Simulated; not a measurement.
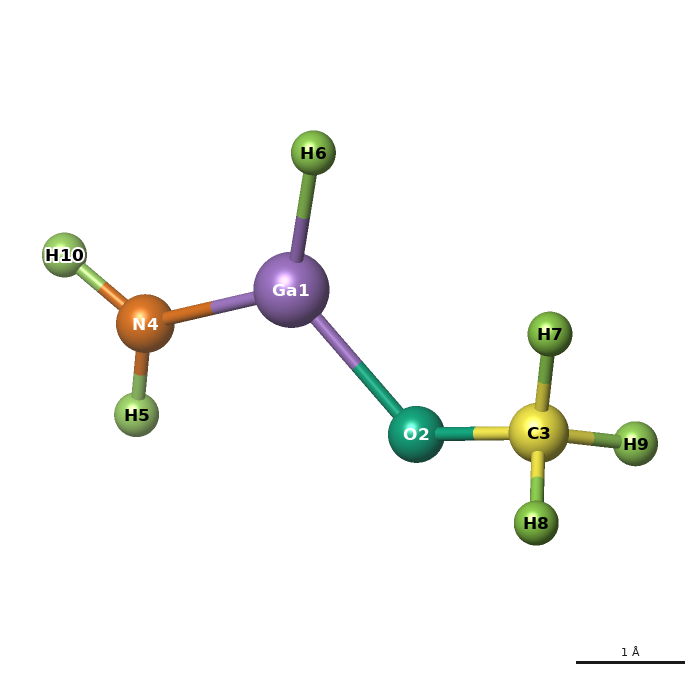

Numbered structure. Computed geometry: PBE0-D4/def2-TZVP optimisation.

Describe the coordination of atom 3.

C3 has 4 neighbours (O2 at 1.40, H7 at 1.10, H8 at 1.10, H9 at 1.10 Å); the arrangement is tetrahedral.

Describe the coordination of atom 1.

Ga1 has 3 neighbours (O2 at 1.78, N4 at 1.80, H6 at 1.55 Å); the arrangement is trigonal planar.

What is the geometry at N4?

N4 has 3 neighbours (Ga1 at 1.80, H5 at 1.01, H10 at 1.00 Å); the arrangement is trigonal planar.

How are the neighbours of atom 2 arranged?

O2 has 2 neighbours (Ga1 at 1.78, C3 at 1.40 Å); the arrangement is bent.

What is the dihedral angle N4–Ga1–O2–C3?

180° in size, that is anti.

The PBE0-D4/def2-TZVP run behind this (10 atoms in its input) took 43 s of wall time on 4 threads (processor not recorded). The program was a development build.
